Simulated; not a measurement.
# VBr₃ monolayer: how its atoms lie

VBr₃ monolayer; a = 6.346 Å in the plane. This is the relaxed structure, by PBE with D3(BJ) dispersion.

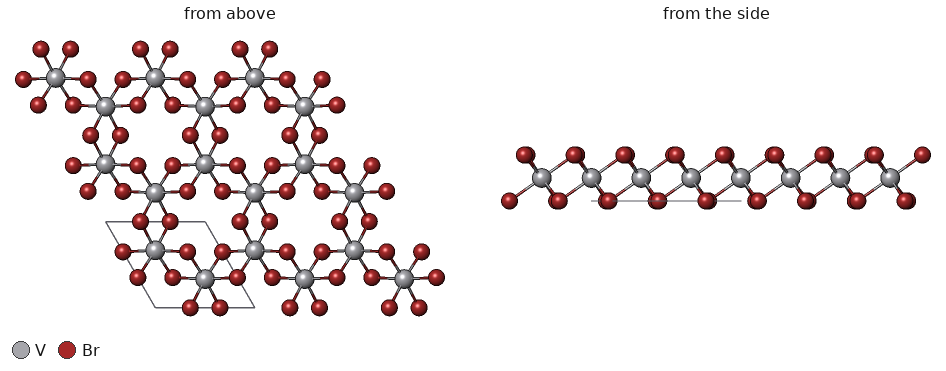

From bottom to top the planes hold Br, V, Br, and the layer measures 2.93 Å from the lowest to the highest nuclei. Around each V lie six Br, at the corners of an octahedron, 2.53 Å away. Seen from above, the upper and lower neighbours of V show at different places, turned by about 60°, which tells the octahedron from a prism.

Cost of the run (cell relaxation, PBE-D3(BJ), spin-polarised, VBr3, 8 atoms, k-mesh 6×6×1, cutoff 420 eV): 2.2 min of wall time on 4 threads of Arm Neoverse V2, shared host.
